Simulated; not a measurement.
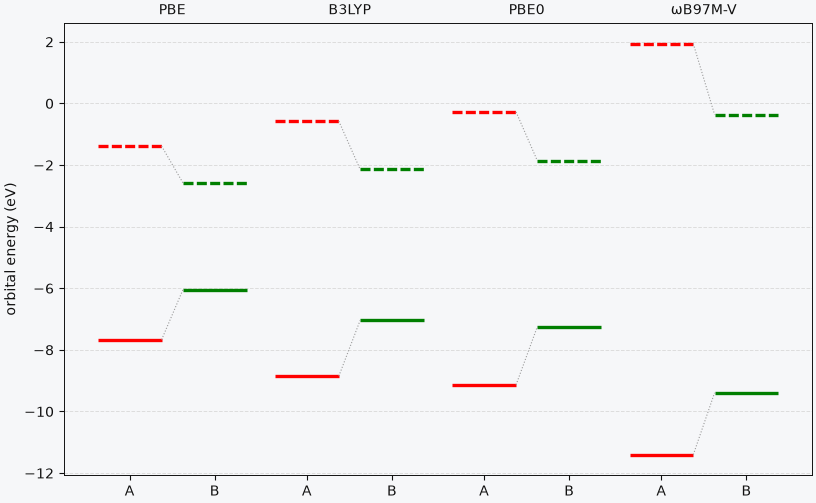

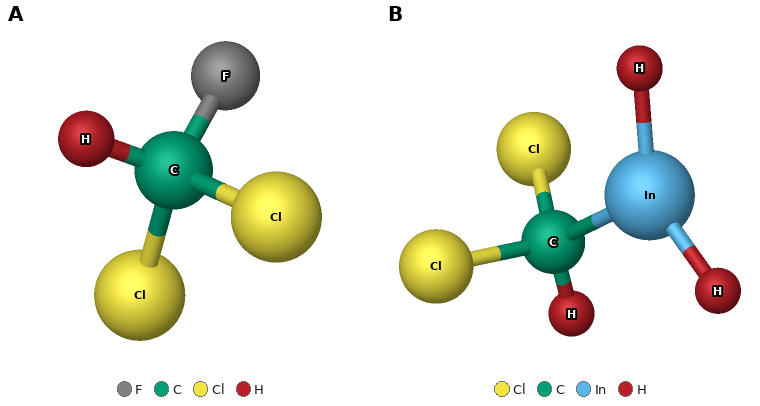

One change: A, CHCl₂F (SMILES FC(Cl)Cl), becomes B, CH₃Cl₂In (SMILES Cl[CH](Cl)[InH2]). F on C is replaced by InH₂. HOMO (solid) and LUMO (dashed) computed in def2-TZVPP at PBE0-D4/def2-TZVP geometries, both minima by their frequencies, gas phase. Empty levels above zero depend strongly on the basis.

> What does the change do to HOMO and LUMO?

PBE: the HOMO rises by 1.62 eV, the LUMO falls by 1.19 eV, and the separation goes from 6.28 to 3.48 eV. B3LYP: the HOMO rises by 1.81 eV, the LUMO falls by 1.56 eV, and the separation goes from 8.28 to 4.91 eV. PBE0: the HOMO rises by 1.89 eV, the LUMO falls by 1.58 eV, and the separation goes from 8.86 to 5.39 eV. ωB97M-V: the HOMO rises by 2.01 eV, the LUMO falls by 2.30 eV, and the separation goes from 13.34 to 9.03 eV.

> Do the functionals agree on the effect?

They agree on the direction for both levels; the HOMO shift lies between 1.62 and 2.01 eV and the LUMO shift between −2.30 and −1.19 eV, while the separations themselves differ by up to 7.1 eV between functionals.

Known limits of this run: core potentials past krypton; spin-orbit coupling is left out, and with In it can shift these values.
